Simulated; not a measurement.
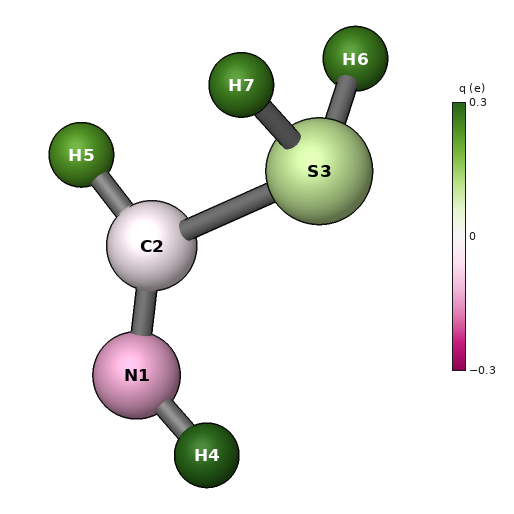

Atoms are coloured by their Mulliken charges. State: charge +1, singlet. The geometry was computed by an optimisation with PBE0-D4/def2-TZVP. No frequency run is at hand to confirm it as a minimum. Level of theory: RKS PBE0-D4/def2-TZVP.

Question: Which atom carries the highest charge (most positive or least negative)?

Answer: H4 (0.29 e).

Question: And the lowest?

Answer: N1 (−0.14 e).

List the Mulliken charges.

```csv
atom,value (e)
N1,−0.14
C2,−0.03
S3,0.11
H4,0.29
H5,0.23
H6,0.26
H7,0.26
```

Mulliken values depend strongly on the basis set and can even reverse the polarity of a bond.

The PBE0-D4/def2-TZVP relaxation behind this (7 atoms in its input) took 21 s of wall time on 2 threads of Intel Xeon 6975P-C. The host was shared, so the time is rough. The program was a development build.
